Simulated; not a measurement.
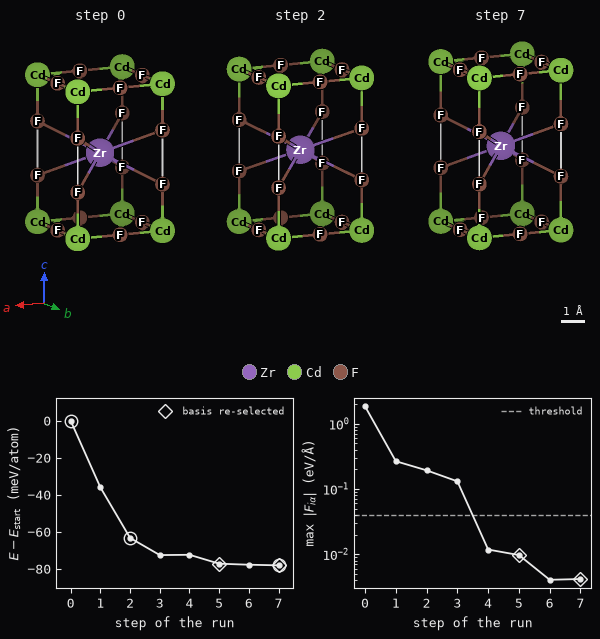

Frames of a relaxation of crystalline ZrCdF4 (a generated structure, set up in P4/mmm) (coarse preliminary run), marked on the history of the run. Style: ball-and-stick. Shown: the cell of the calculation, from a free direction.

Computed with DFT PBE, scalar-relativistic, plane waves, PAW.

The input:
```yaml
crystal:
  lattice:
    - [4.158, 0.0, 0.0]
    - [0.0, 4.158, 0.0]
    - [0.0, 0.0, 6.64948974]
  atoms:
    - { symbol: Zr, position: [0.5, 0.5, 0.5] }
    - { symbol: Cd, position: [0.0, 0.0, 0.0] }
    - { symbol: F, position: [0.0, 0.0, 0.68418629] }
    - { symbol: F, position: [0.5, 0.0, 0.0] }
    - { symbol: F, position: [0.0, 0.5, 0.0] }
    - { symbol: F, position: [0.0, 0.0, 0.31581371] }
basis:
  ecutwfc: 420
kpoints:
  mp_grid: { grid: [4, 4, 4] }
hamiltonian:
  xc: pbe
scf:
  occupations: { method: gaussian, width: 0.1 }
  lower_state_search: "off"
output:
  forces: true
  stress: true
  eigenvalues: true
relax:
  adjacent_minimum: "off"
  f_tol: 0.04
  max_steps: 70
  cell: { stress_tol: 0.4 }
```

Command:
```bash
dft run input.yaml --threads 1 --pin off --max-ram 2048MiB --backend cpu --events-out ev --progress --plain --runs-dir out
```

Describe the path.

Answer. The largest moves relative to the cell, 0.15 Å, are those of F3 and F6. F3 goes along −c. Cd and Zr stay in place. The volume changes by +0.5 %, with a = b 4.158 → 3.998 Å (−3.8 %), c 6.649 → 7.231 Å (+8.7 %). Among the contacts that change: Cd2–F3 2.100 → 2.429 Å, Zr1–F3 3.185 → 3.066 Å, Cd2–F4 2.079 → 1.999 Å. The space group stays P4/mmm (No. 123). After 5 accepted moves (7 points after the start) the energy has fallen by 78.1 meV per atom. The largest force component goes from 1.8 to 0.0042 eV/Å. Pressure: 0.88 GPa at the start and 0.20 GPa at the end. The SCF was repeated twice at an unchanged geometry on a basis and grid sized afresh for the cell, which shifted the energy by 4.8 meV per atom at most. Cost: 46 s on 1 thread of Arm Neoverse V1, with other jobs on the host, peak memory 0.41 GiB. From step 0 to 2: F atoms move most (0.11 Å), volume −0.2 %, energy −63.2 meV per atom. From step 2 to 7: F atoms move most (0.03 Å), volume +0.7 %, energy −14.8 meV per atom.

```json
{"step": "0", "E − E(0), meV/atom": "0.00", "largest force component, eV/Å": "1.8469", "pressure, GPa": "0.88", "volume, Å³/atom": "19.160", "note": ""}
{"step": "1", "E − E(0), meV/atom": "-35.96", "largest force component, eV/Å": "0.2668", "pressure, GPa": "1.10", "volume, Å³/atom": "18.647", "note": ""}
{"step": "2", "E − E(0), meV/atom": "-63.25", "largest force component, eV/Å": "0.1933", "pressure, GPa": "-0.37", "volume, Å³/atom": "19.124", "note": ""}
{"step": "3", "E − E(0), meV/atom": "-72.51", "largest force component, eV/Å": "0.1311", "pressure, GPa": "0.61", "volume, Å³/atom": "18.941", "note": ""}
{"step": "4", "E − E(0), meV/atom": "-72.35", "largest force component, eV/Å": "0.0118", "pressure, GPa": "-0.24", "volume, Å³/atom": "19.197", "note": ""}
{"step": "5", "E − E(0), meV/atom": "-77.16", "largest force component, eV/Å": "0.0097", "pressure, GPa": "0.13", "volume, Å³/atom": "19.197", "note": "same geometry, new basis"}
{"step": "6", "E − E(0), meV/atom": "-77.71", "largest force component, eV/Å": "0.0041", "pressure, GPa": "0.19", "volume, Å³/atom": "19.266", "note": ""}
{"step": "7", "E − E(0), meV/atom": "-78.05", "largest force component, eV/Å": "0.0042", "pressure, GPa": "0.20", "volume, Å³/atom": "19.266", "note": "same geometry, new basis"}
```

Limits of the set-up: the k-point mesh is coarse for a cell with partly filled bands.
